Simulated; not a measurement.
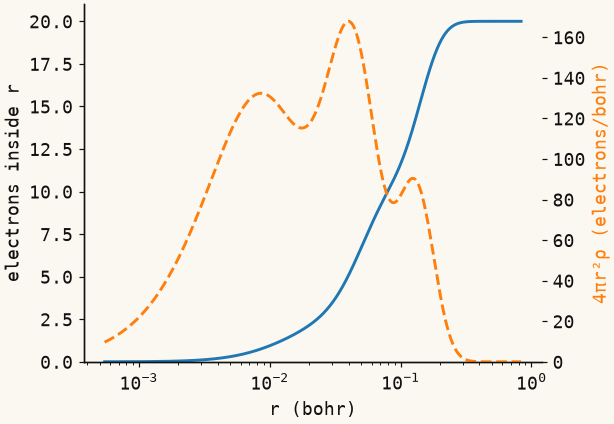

System: the uranium ion U⁷²⁺, configuration [Ar] 3d2 (high spin). Level of theory: scalar-relativistic Kohn-Sham, PBE, spin-polarised, spherical densities, finite nucleus. Computed with the in-house radial solver.

The plot shows the number of electrons inside radius r (solid) and the radial density 4πr²ρ (dashed).

Question: Describe it and give its main numbers.

Answer: The count levels off at 20 electrons. Half of them lie within 0.0796 bohr, 90 % within 0.182 bohr and 99 % within 0.260 bohr. The radial density has minima at 0.0176 and 0.0879 bohr, where the count stands at 1.9 and 10.7; these part the shells that the density resolves.

The run behind this needed 0.15 s of wall time on one thread (processor not recorded).
